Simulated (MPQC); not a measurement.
# [NH3]+ (SMILES [NH3+]): an attempt with MPQC

Aim: the energy of [NH3]+.

The calculation is run with MPQC 2.3.1.

8 further runs of the same task are left out: 3 that didn't finish, 5 set aside as unsound or not needed.

## Step 1: The system as given

[NH3]+ has 4 atoms, charge +1, and is taken as a doublet. SMILES: `[NH3+]`. Geometry: relaxed at GFN2-xTB.

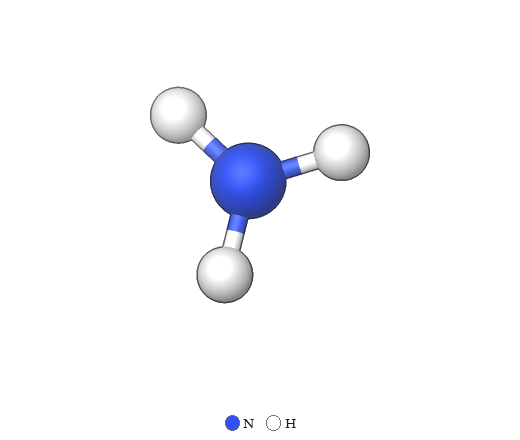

The structure, seen from a chosen angle (nitrogen blue, hydrogen white).

## Step 2: The run

The input, mol.in:

```
% H3N UHF
multiplicity: 2
charge: 1
molecule:
  N      0.000140    -0.000820    -0.000330
  H      0.510700    -0.238750     0.859300
  H     -0.995460    -0.239520    -0.089810
  H      0.484620     0.479080    -0.769160
checkpoint: no
basis: 6-1++G
optimize: no
symmetry: c1
memory: 1000000000
method: UHF
```

Command:

```sh
$ mpqc -o mol.out mol.in
```

The log of the run:

```text
MPQC: Massively Parallel Quantum Chemistry
                                   Version 2.3.1

  Using IntegralV3 by default for molecular integrals evaluation

  GaussianBasisSet::count_shells_ couldn't find ":basis:nitrogen:6-1++G":
  PrefixKeyVal: error: "The keyword was not found."
    prefix:
      "basis"
    keyval:
    ParsedKeyVal: error: "The keyword was not found."
ERROR: EXCEPTION RAISED:
GaussianBasisSet::count_shells_ -- couldn't find the basis set
terminate called after throwing an instance of 'std::runtime_error'
```

Run time: 0.39 s. Hardware: 1 thread of Intel Xeon at 2.50GHz (Skylake/Cascade Lake), shared host.

## Step 3: Reading the log

The input was rejected.

The log says `GaussianBasisSet::count_shells_ -- couldn't find the basis set`. What is wrong: the input names a basis that the program doesn't know. To mend it: basis set 6-31++G in place of 6-1++G.
